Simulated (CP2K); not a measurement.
# Core excitations of hydroxyethylene at the C K edge

The C K edge of one free molecule of hydroxyethylene (C₂H₄O), computed by linear-response time-dependent DFT in CP2K (PBE with 45 % exact exchange, aug-cc-pVTZ basis) at a relaxed geometry; the core level is corrected by the GW2X method. Each line is drawn as a Gaussian of 0.4 eV full width. Dashed lines mark the ionisation thresholds.

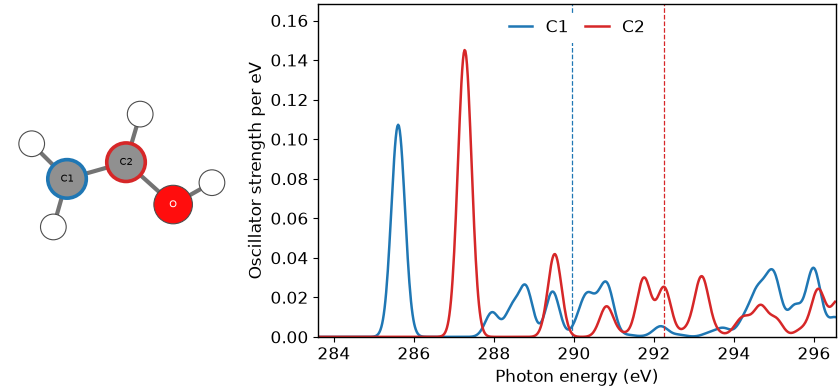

## Questions

1. Which C atom has its first maximum at the lowest photon energy?
2. How far apart are the first maxima of C1 and C2?

## Answers

1. C1 (bonded to C and two H), at 285.6 eV.
2. 1.7 eV.

The level of C2 is the deepest: its ionisation energy, 292.2 eV, exceeds that of C1 by 2.3 eV. C 1s lines computed in this way lie anywhere from about right to 2.5 eV too high, depending on the molecule; vibrations are left out. Past the threshold the finite basis replaces the continuum by separate lines, which shouldn't be read one by one.

Measured cost: 41 s on 2 threads of Arm Neoverse V1, shared host (CP2K, core-level spectrum, PBEh(45%), all-electron, C2H4O, 7 atoms, basis aug-cc-pVTZ).
